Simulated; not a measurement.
**AlN (wurtzite): relaxing cell and atoms and elastic constants**

Aim: for AlN (wurtzite), 2 runs in a chain (relaxing cell and atoms and elastic constants).

Program: an electronic-structure code. Level of theory: DFT PBEsol, scalar-relativistic, plane waves, PAW. These are calculated values, not measurements.

## Step 1: The starting structure

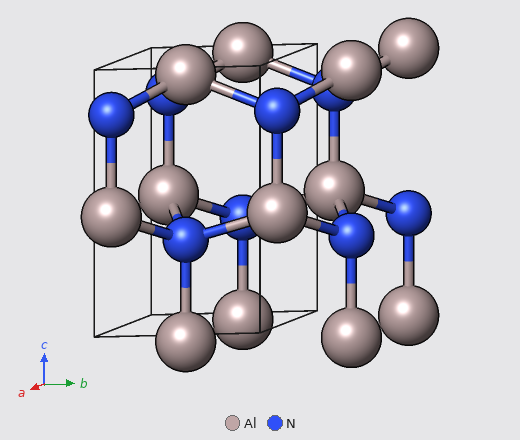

Start, viewed slightly off an axis; aluminium light grey, nitrogen blue. 2×2×1 cells are drawn. Atoms on the faces are drawn again on the opposite ones.

As a file:

```
Al N
1.0
     2.93441    0.00000    0.00000
    -1.46720    2.54127    0.00000
     0.00000    0.00000    4.69882
Al N
2 2
Direct
  0.33333 0.66667 0.00000
  0.66667 0.33333 0.50000
  0.33333 0.66667 0.38200
  0.66667 0.33333 0.88200
```

## Step 2: Relaxing cell and atoms: AlN (wurtzite), no spin, 40 GPa, volume × 0.84

input.yaml reads:

```yaml
crystal:
  lattice:
    - [2.9344056558, 0.0, 0.0]
    - [-1.4672028279, 2.5412698429, 0.0]
    - [0.0, 0.0, 4.6988232044]
  atoms:
    - { symbol: Al, position: [0.3333333333, 0.6666666667, 0.0] }
    - { symbol: Al, position: [0.6666666667, 0.3333333333, 0.5] }
    - { symbol: "N", position: [0.3333333333, 0.6666666667, 0.382] }
    - { symbol: "N", position: [0.6666666667, 0.3333333333, 0.882] }
scf:
  occupations: { method: fixed }
output:
  forces: true
  stress: true
  eigenvalues: true
  write_density: true
  write_potential: true
  elf: true
  volumetric_format: npy
hamiltonian:
  xc: pbesol
basis:
  ecutwfc: 520
kpoints:
  mp_grid: { grid: [9, 9, 6] }
relax:
  f_tol: 0.001
  max_steps: 60
  cell: { stress_tol: 0.01, p_target: 40 }
```

Run with:

```console
$ dft run input.yaml --threads 2 --pin off --max-ram 6144MiB --backend cpu --events-out ev --progress --plain --runs-dir out
```

The log of the run:

```text
Warning: RAYON_NUM_THREADS=2 ignored (pool sized by the plan → 2); use --threads N
Engine: dft, x86_64-unknown-linux-gnu
Pseudopotentials: kind: paw
Pseudopotential: Al, paw, valence charge 3, recommended cutoff 420 eV (normal), Al.paw
Pseudopotential: N, paw, valence charge 5, recommended cutoff 420 eV (normal), N.paw
Functional definition: PBEsol
  exchange = pbesol_x
  correlation = pbesol_c
Crystal: 4 atoms, lattice volume = 35.040 Å³
Basis set: ecut = 520 eV, 965 PW (Γ), exchange–correlation on 48×48×72 points (8 copies of the dense FFT grid, shifted against one another)
Bands: 12, of which v1, the nominal top of the filled ones, is band 8 counted from 1 (7 counted from 0)
Symmetry: 12 space group operations
Space group: P63mc (ITA 186), of the structure as read, at distance tolerance 3.3e-5 Å
k-points: 48 of 486 (time reversal used)
Non-local potential: Al, projectors of the file, l = 0: 2, l = 1: 2, l = 2: 1
Non-local potential: N, projectors of the file, l = 0: 2, l = 1: 2, l = 2: 1
PAW form: soft (Blöchl's): semilocal exchange-correlation on the pseudo side does not see the compensation charge
PAW frozen core: Al, regenerated for the run's functional, and the local potential with it (the file was generated under x = pbe(κ = 0.804, μ = 0.2195149727645171), c = pbe(β = 0.06672455060314922))
PAW frozen core: N, regenerated for the run's functional, and the local potential with it (the file was generated under x = pbe(κ = 0.804, μ = 0.2195149727645171), c = pbe(β = 0.06672455060314922))
PAW one-centre angular grid: Al, 110 points (default); XC on 64 Gauss nodes
PAW one-centre angular grid: N, 110 points (default); XC on 64 Gauss nodes
Initial density: superposition of atomic densities (neutral atoms: chi_scale 0, normalization atom), corrected by the library's trained network
Initial wavefunctions: pseudopotential atomic-orbital guess
Functional: x = pbesol(κ = 0.804, μ = 0.12345679012345678), c = pbesol(β = 0.046)
SCF iter   1: F=—  HF=-1811.018716 eV  |F-HF|=—  |Δ(HF+E_count)|=         —  Δρ=1.23e-2  dr2=5.33e-2  ethr=1.77e-3  ⟨swp⟩=4.9  Hψ=3279  notcnv=0  defer=96
preconditioner: auto → none  [insulator: Δε(μ)=4.753 eV  Ē_g=14.329 eV  n_scr=2 (ndim 8)  ℏωp=25.1 eV  f_vac=0.000  ε∞_Penn≈4.1]
SCF iter   2: F=—  HF=-1811.003367 eV  |F-HF|=—  |Δ(HF+E_count)|=   1.53e-2  Δρ=4.08e-3  dr2=3.46e-3  ethr=3.33e-4  ⟨swp⟩=2.6  Hψ=1383  notcnv=0  defer=96
SCF iter   3: F=—  HF=-1811.002190 eV  |F-HF|=—  |Δ(HF+E_count)|=   1.18e-3  Δρ=9.25e-4  dr2=1.16e-4  ethr=2.16e-5  ⟨swp⟩=2.1  Hψ=984  notcnv=0  defer=96
SCF iter   4: F=—  HF=-1811.002174 eV  |F-HF|=—  |Δ(HF+E_count)|=   1.61e-5  Δρ=5.18e-5  dr2=3.10e-7  ethr=7.28e-7  ⟨swp⟩=1.4  Hψ=654  notcnv=0  defer=43
SCF iter   5: F=—  HF=-1811.002112 eV  |F-HF|=—  |Δ(HF+E_count)|=   6.19e-5  Δρ=6.95e-6  dr2=4.03e-9  ethr=1.94e-9  ⟨swp⟩=2.0  Hψ=951  notcnv=0  defer=13
SCF iter   6: F=-1811.002112 eV  HF=-1811.002112 eV  |F-HF|=2.25e-11  |Δ(HF+E_count)|=   4.97e-9  Δρ=1.27e-6  dr2=2.13e-10  ethr=2.52e-11  ⟨swp⟩=7.6  Hψ=4123  notcnv=0
SCF 1 converged in 6 iterations: F = -1811.002112 eV  dr2 = 2.13e-10
relax step   1: F+E_penalty+E_count = -1811.00211232 eV  Δ(F+E_penalty+E_count) = +0.000e0 eV  max|allowed force component| = 7.573e-2 eV/Å  Δτ_max = 0.0000 Å  P = +50.203 GPa  Ω = 35.040 Å³  (6 SCF iters, dr2 threshold 1.00e-7 eV, accepted)
Crystal: 4 atoms, lattice volume = 35.583 Å³
Initial density: handed on by an earlier stage of this run
Initial wavefunctions: those handed on with the density
iter 1 solved again at ethr=4.60e-5 eV; its pass at ethr=3.10e-3 eV (dr2=7.36e-3 eV) is discarded
SCF iter   1: F=—  HF=-1811.168324 eV  |F-HF|=—  |Δ(HF+E_count)|=         —  Δρ=4.51e-3  dr2=7.57e-3  ethr=4.60e-5  ⟨swp⟩=1.0  Hψ=3189  notcnv=0  defer=96
preconditioner: auto → none  [insulator: Δε(μ)=4.865 eV  Ē_g=14.261 eV  n_scr=2 (ndim 8)  ℏωp=24.9 eV  f_vac=0.000  ε∞_Penn≈4.0]
SCF iter   2: F=—  HF=-1811.166031 eV  |F-HF|=—  |Δ(HF+E_count)|=   2.29e-3  Δρ=1.62e-3  dr2=5.48e-4  ethr=4.60e-5  ⟨swp⟩=2.1  Hψ=1014  notcnv=0  defer=96
SCF iter   3: F=—  HF=-1811.165827 eV  |F-HF|=—  |Δ(HF+E_count)|=   2.04e-4  Δρ=4.06e-4  dr2=3.54e-5  ethr=3.42e-6  ⟨swp⟩=2.2  Hψ=973  notcnv=0  defer=94
SCF iter   4: F=—  HF=-1811.165736 eV  |F-HF|=—  |Δ(HF+E_count)|=   9.03e-5  Δρ=4.02e-5  dr2=2.62e-7  ethr=2.50e-9  ⟨swp⟩=8.7  Hψ=4771  notcnv=0
SCF iter   5: F=-1811.165736 eV  HF=-1811.165736 eV  |F-HF|=1.72e-9  |Δ(HF+E_count)|=   6.08e-9  Δρ=3.62e-6  dr2=3.21e-9  ethr=1.64e-9  ⟨swp⟩=5.0  Hψ=3280  notcnv=0
SCF 2 converged in 5 iterations: F = -1811.165736 eV  dr2 = 3.21e-9
relax step   2: F+E_penalty+E_count = -1811.16573644 eV  Δ(F+E_penalty+E_count) = -1.636e-1 eV  max|allowed force component| = 9.499e-2 eV/Å  Δτ_max = 0.0028 Å  P = +44.417 GPa  Ω = 35.583 Å³  energy of the carried Pulay correction = -6.177e-5 eV  (5 SCF iters, dr2 threshold 4.00e-7 eV, accepted)
Crystal: 4 atoms, lattice volume = 36.027 Å³
Basis set: ecut = 520 eV, 977 PW (Γ), exchange–correlation on 48×48×72 points (8 copies of the dense FFT grid, shifted against one another)
iter 1 solved again at ethr=3.04e-5 eV; its pass at ethr=3.10e-3 eV (dr2=4.87e-3 eV) is discarded
SCF iter   1: F=—  HF=-1811.286558 eV  |F-HF|=—  |Δ(HF+E_count)|=         —  Δρ=3.64e-3  dr2=5.01e-3  ethr=3.04e-5  ⟨swp⟩=1.0  Hψ=3172  notcnv=0  defer=94
preconditioner: auto → none  [insulator: Δε(μ)=4.864 eV  Ē_g=14.170 eV  n_scr=2 (ndim 8)  ℏωp=24.7 eV  f_vac=0.000  ε∞_Penn≈4.0]
SCF iter   2: F=—  HF=-1811.285062 eV  |F-HF|=—  |Δ(HF+E_count)|=   1.50e-3  Δρ=1.34e-3  dr2=3.88e-4  ethr=3.04e-5  ⟨swp⟩=2.1  Hψ=1013  notcnv=0  defer=96
SCF iter   3: F=—  HF=-1811.284854 eV  |F-HF|=—  |Δ(HF+E_count)|=   2.09e-4  Δρ=3.57e-4  dr2=2.94e-5  ethr=2.43e-6  ⟨swp⟩=2.1  Hψ=959  notcnv=0  defer=92
SCF iter   4: F=-1811.284838 eV  HF=-1811.284839 eV  |F-HF|=2.76e-8  |Δ(HF+E_count)|=   1.51e-5  Δρ=3.94e-5  dr2=2.72e-7  ethr=2.50e-9  ⟨swp⟩=9.0  Hψ=4746  notcnv=0
SCF 3 converged in 4 iterations: F = -1811.284838 eV  dr2 = 2.72e-7
relax step   3: F+E_penalty+E_count = -1811.28483849 eV  Δ(F+E_penalty+E_count) = -1.191e-1 eV  max|allowed force component| = 8.024e-2 eV/Å  Δτ_max = 0.0042 Å  P = +39.896 GPa  Ω = 36.027 Å³  energy of the carried Pulay correction = -1.115e-4 eV  (4 SCF iters, dr2 threshold 4.00e-7 eV, accepted)
Crystal: 4 atoms, lattice volume = 35.984 Å³
iter 1 solved again at ethr=3.15e-6 eV; its pass at ethr=3.10e-3 eV (dr2=5.04e-4 eV) is discarded
SCF iter   1: F=—  HF=-1811.275390 eV  |F-HF|=—  |Δ(HF+E_count)|=         —  Δρ=1.22e-3  dr2=5.40e-4  ethr=3.15e-6  ⟨swp⟩=2.0  Hψ=3453  notcnv=0  defer=93
preconditioner: auto → none  [insulator: Δε(μ)=4.896 eV  Ē_g=14.207 eV  n_scr=2 (ndim 8)  ℏωp=24.8 eV  f_vac=0.000  ε∞_Penn≈4.0]
SCF iter   2: F=—  HF=-1811.275217 eV  |F-HF|=—  |Δ(HF+E_count)|=   1.73e-4  Δρ=4.75e-4  dr2=6.35e-5  ethr=3.15e-6  ⟨swp⟩=2.5  Hψ=941  notcnv=0  defer=72
SCF iter   3: F=—  HF=-1811.275132 eV  |F-HF|=—  |Δ(HF+E_count)|=   8.44e-5  Δρ=1.56e-4  dr2=5.83e-6  ethr=3.97e-7  ⟨swp⟩=2.5  Hψ=971  notcnv=0  defer=8
SCF iter   4: F=—  HF=-1811.275131 eV  |F-HF|=—  |Δ(HF+E_count)|=   9.99e-7  Δρ=4.93e-5  dr2=4.75e-7  ethr=3.64e-8  ⟨swp⟩=2.1  Hψ=898  notcnv=0  defer=8
SCF iter   5: F=-1811.275131 eV  HF=-1811.275131 eV  |F-HF|=1.62e-9  |Δ(HF+E_count)|=   2.79e-8  Δρ=8.26e-6  dr2=9.84e-9  ethr=2.50e-9  ⟨swp⟩=9.5  Hψ=4199  notcnv=0
SCF 4 converged in 5 iterations: F = -1811.275131 eV  dr2 = 9.84e-9
relax step   4: F+E_penalty+E_count = -1811.27513121 eV  Δ(F+E_penalty+E_count) = +9.707e-3 eV  max|allowed force component| = 8.900e-3 eV/Å  Δτ_max = 0.0073 Å  P = +40.049 GPa  Ω = 35.984 Å³  energy of the carried Pulay correction = -1.067e-4 eV  (5 SCF iters, dr2 threshold 4.00e-7 eV, accepted)
Crystal: 4 atoms, lattice volume = 35.989 Å³
iter 1 solved again at ethr=1.52e-8 eV; its pass at ethr=3.10e-3 eV (dr2=2.43e-6 eV) is discarded
SCF iter   1: F=—  HF=-1811.276610 eV  |F-HF|=—  |Δ(HF+E_count)|=         —  Δρ=8.64e-5  dr2=2.54e-6  ethr=1.52e-8  ⟨swp⟩=1.0  Hψ=3059  notcnv=0
preconditioner: auto → none  [insulator: Δε(μ)=4.892 eV  Ē_g=14.204 eV  n_scr=2 (ndim 8)  ℏωp=24.8 eV  f_vac=0.000  ε∞_Penn≈4.0]
SCF iter   2: F=—  HF=-1811.276537 eV  |F-HF|=—  |Δ(HF+E_count)|=   7.39e-5  Δρ=2.58e-5  dr2=1.77e-7  ethr=1.52e-8  ⟨swp⟩=2.2  Hψ=891  notcnv=0
SCF iter   3: F=—  HF=-1811.276537 eV  |F-HF|=—  |Δ(HF+E_count)|=   5.21e-8  Δρ=9.59e-6  dr2=2.45e-8  ethr=1.40e-10  ⟨swp⟩=9.4  Hψ=4039  notcnv=0
SCF iter   4: F=-1811.276537 eV  HF=-1811.276537 eV  |F-HF|=6.48e-11  |Δ(HF+E_count)|=   5.44e-9  Δρ=2.99e-6  dr2=1.13e-9  ethr=1.40e-10  ⟨swp⟩=6.4  Hψ=2712  notcnv=0
SCF 5 converged in 4 iterations: F = -1811.276537 eV  dr2 = 1.13e-9
relax step   5: F+E_penalty+E_count = -1811.27653650 eV  Δ(F+E_penalty+E_count) = -1.405e-3 eV  max|allowed force component| = 3.820e-4 eV/Å  Δτ_max = 0.0003 Å  P = +40.002 GPa  Ω = 35.989 Å³  energy of the carried Pulay correction = -1.073e-4 eV  (4 SCF iters, dr2 threshold 2.25e-8 eV, accepted)
Initial wavefunctions: pseudopotential atomic-orbital guess (no wavefunctions were taken with the density)
iter 1 solved again at ethr=6.17e-9 eV; its pass at ethr=3.10e-3 eV (dr2=9.87e-7 eV) is discarded
SCF iter   1: F=—  HF=-1811.276696 eV  |F-HF|=—  |Δ(HF+E_count)|=         —  Δρ=4.69e-5  dr2=3.00e-8  ethr=6.17e-9  ⟨swp⟩=3.1  Hψ=5009  notcnv=0  defer=96
SCF iter   2: F=—  HF=-1811.276624 eV  |F-HF|=—  |Δ(HF+E_count)|=   7.20e-5  Δρ=2.34e-5  dr2=7.50e-9  ethr=1.88e-10  ⟨swp⟩=2.0  Hψ=960  notcnv=0  defer=96
SCF iter   3: F=—  HF=-1811.276625 eV  |F-HF|=—  |Δ(HF+E_count)|=   3.06e-7  Δρ=2.69e-6  dr2=6.80e-10  ethr=4.69e-11  ⟨swp⟩=2.0  Hψ=960  notcnv=0  defer=96
SCF iter   4: F=—  HF=-1811.276625 eV  |F-HF|=—  |Δ(HF+E_count)|=   2.27e-9  Δρ=6.72e-7  dr2=6.90e-11  ethr=4.25e-12  ⟨swp⟩=2.1  Hψ=872  notcnv=0  defer=96
SCF iter   5: F=—  HF=-1811.276625 eV  |F-HF|=—  |Δ(HF+E_count)|=  8.64e-12  Δρ=3.53e-7  dr2=1.45e-11  ethr=1.00e-12  ⟨swp⟩=1.9  Hψ=861  notcnv=0  defer=96
SCF iter   6: F=-1811.276625 eV  HF=-1811.276625 eV  |F-HF|=4.55e-13  |Δ(HF+E_count)|=  3.64e-12  Δρ=1.00e-7  dr2=8.97e-13  ethr=1.00e-12  ⟨swp⟩=8.0  Hψ=3919  notcnv=0
SCF 6 converged in 6 iterations: F = -1811.276625 eV  dr2 = 8.97e-13
relax step   6: F+E_penalty+E_count = -1811.27662451 eV  Δ(F+E_penalty+E_count) = -8.801e-5 eV  max|allowed force component| = 4.252e-4 eV/Å  Δτ_max = 0.0000 Å  P = +39.996 GPa  Ω = 35.989 Å³  stress off target by 8.31e-3 GPa  SCF on the basis re-selected at this cell (its energy is not comparable with the rows above)  (6 SCF iters)
basis re-selected at this cell: Δ(F+E_penalty+E_count) = -8.801e-5 eV, ΔP = -0.006 GPa vs the last step (what re-selecting the basis moved, of the pressure what is left beyond the Pulay correction that the steps carried, after the strain that the cell walked since its last selection, with what the two solves' SCF thresholds leave and, on support functions, any second-order correction that the steps lacked; it is no measure of the basis error at this ecutwfc). This SCF's stress stands 8.31e-3 GPa from its target on what of the cell is left free (relax.cell.stress_tol is 1.00e-2 GPa) and its largest allowed force component is 4.25e-4 eV/Å (relax.f_tol is 1.00e-3 eV/Å): within both
SCF converged after 6 iterations
Free energy (F): -1811.276625 eV
Harris-Foulkes:  -1811.276625 eV  (|F-HF|=4.55e-13)
Internal energy: -1811.276625 eV  (E = F + TS)
E sigma→0 (E₀):  -1811.276625 eV
Fermi energy:    8.927859 eV
--- Per-component energies (eV) ---
  E_band       = 50.802845
  E_kinetic    = 331.587704
  E_local      = -418.630116  (includes V_loc(G=0)·N_el)
  E_nonlocal   = 114.879436
  E_hartree    = 146.043965
  E_xc         = -205.465484
  E_vxc        = -220.073332  (∫ρ·V_xc dr)
  E_paw        = -1157.862103  (= ΣΔE_a)
  E_vpaw       = -49.048796  (= ΣTr[D̂ρ^β])
  E_aug_tail   = 0.000018  (compensation charges beyond the density's cutoff)
  E_ewald      = -621.924521
  E_core_change = 0.094476  (= ΣΔE_core)
  E_smearing   = -0.000000  (= −TS)
  E_closure    = 0.000000  (closes the sum)
  Σ components = -1811.276625   (vs F -1811.276625, Δ=0.00e0)
--- Forces (eV/Å), atoms counted from 1 ---
  atom   1  Al     0.00000000    -0.00000000    -0.00042747
  atom   2  Al    -0.00000000     0.00000000    -0.00042747
  atom   3  N     -0.00000000     0.00000000     0.00042292
  atom   4  N      0.00000000    -0.00000000     0.00042292
  max |Σ_I F_I| component: 9.10e-6 eV/Å
--- Stress (GPa, compression-positive) ---
       39.991695       0.000000      -0.000000
        0.000000      39.991695      -0.000000
       -0.000000      -0.000000      40.005088
  P = ⅓ Tr σ = 39.9962 GPa (399.962 kbar)
--- Band table (eV; the first three rows and the last of 48) ---
  k-point 0: bands = ["-7.3624", "-4.5816", "2.0668", "7.6767", "7.6767", "8.4242", "8.4242", "8.9279", "14.2348", "16.4839", "20.6497", "20.6497"]
  k-point 1: bands = ["-7.2315", "-4.8731", "2.5370", "7.7237", "7.7237", "8.3054", "8.3711", "8.3711", "14.6947", "16.5725", "20.4657", "20.6013"]
  k-point 2: bands = ["-6.8500", "-5.5367", "3.7245", "6.9014", "7.8545", "7.8545", "8.2282", "8.2282", "15.6154", "16.6863", "20.1393", "20.6479"]
  k-point 47: bands = ["-4.1996", "-4.1996", "3.4022", "3.4022", "4.2558", "4.2558", "8.0424", "8.0424", "16.6513", "16.6513", "17.4166", "17.4166"]
--- Relaxed structure (5 steps of the walk, 5 accepted, 1 SCFs on fresh bases) ---
  F+E_penalty+E_count = -1811.27662451 eV   max|allowed force component| = 4.252e-4 eV/Å   (the final SCF, on the basis selected at the relaxed cell)
  cell:  # Å, volume = 35.9893 Å³
    - [2.9803496157388656, -8.501340364466393e-19, -6.154465810703087e-19]
    - [-1.4901748078694328, 2.5810584793890476, 3.077232905351531e-19]
    - [-9.85506100870484e-19, -5.012498543860301e-34, 4.678513675463142]
  atoms:
    - { symbol: Al, position: [0.3333333333333333, 0.6666666666666666, -0.0029754143367883576] }
    - { symbol: Al, position: [0.6666666666666666, 0.3333333333333333, 0.4970245856632116] }
    - { symbol: N, position: [0.3333333333333333, 0.6666666666666666, 0.38497541433678834] }
    - { symbol: N, position: [0.6666666666666666, 0.3333333333333333, 0.8849754143367883] }
```

Run time: 11 s. Hardware: 2 threads of Intel Xeon Platinum 8259CL at 2.50GHz (Skylake/Cascade Lake), shared host; peak memory 0.41 GiB.

The steps of the relaxation:

```
step  E - E(step 1) (eV/cell)  largest force component (eV/Å)  pressure (GPa)  volume (Å³)
   1                   0.0000                          0.0757           50.20        35.04
   2                  -0.1636                          0.0950           44.42        35.58
   3                  -0.2827                          0.0802           39.90        36.03
   4                  -0.2730                          0.0089           40.05        35.98
   5                  -0.2744                          0.0004           40.00        35.99
   6                  -0.2745                          0.0004           40.00        35.99
```

Step 1 is the start. Step 6 repeats the geometry before it on a plane-wave basis chosen anew for that cell, so its energy need not be comparable with the rows above.

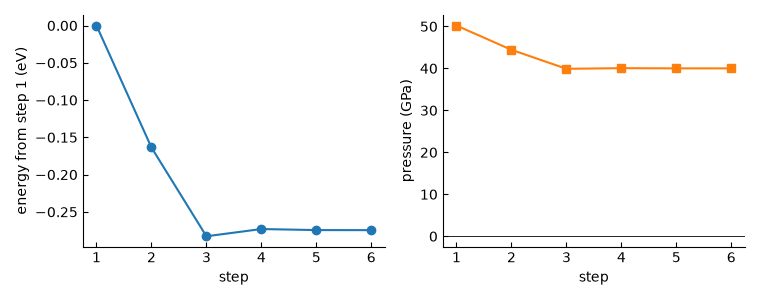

Energy and pressure along the relaxation.

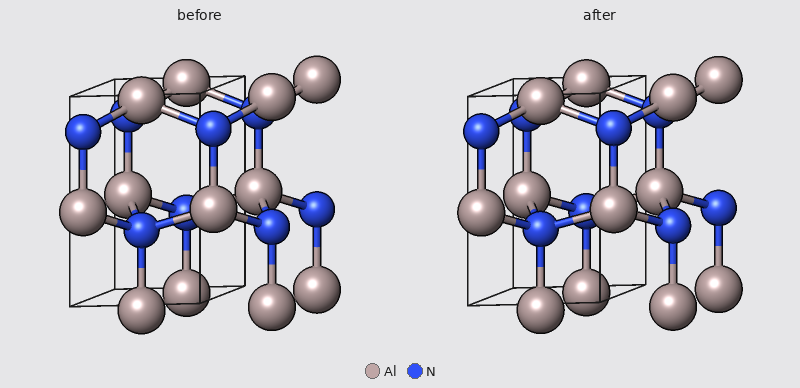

Before and after, at one scale. The change is too small to see at this scale.

«Before» is this run's own start.

|  | before | after | change |
| --- | --- | --- | --- |
| a (Å) | 2.934 | 2.980 | +1.6 % |
| b (Å) | 2.934 | 2.980 | +1.6 % |
| c (Å) | 4.699 | 4.679 | -0.4 % |
| volume (Å³/atom) | 8.76 | 9.00 | +2.7 % |
| shortest distance (Å) | 1.783 | 1.799 | +0.9 % |
| space group (0.01 Å) | P6_3mc | P6_3mc | same |

Forces and stress were held to the start's 12 operations: a distortion of lower symmetry was not tested.

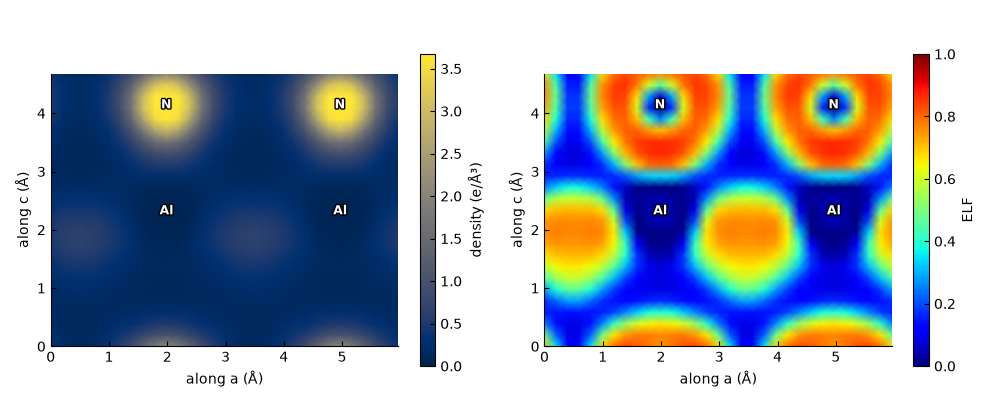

Density (left) and ELF (right) in a lattice plane of the grid's cell (edges 2.98 and 4.68 Å, at 0.333 of the third edge), which holds Al and N. Only atoms in the plane are labelled. Both are smooth fields of the valence electrons: close to the nuclei they are not physical.

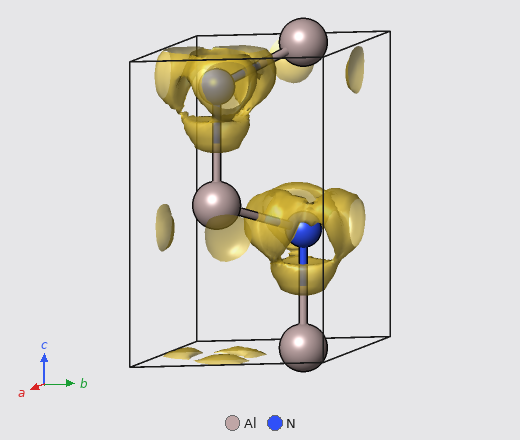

Surface of ELF = 0.82, drawn in one cell.

The highest ELF values outside the cores: 0.88 on the N–Al line, 0.7 Å from N.

(Part 1 of 2 ends here.)
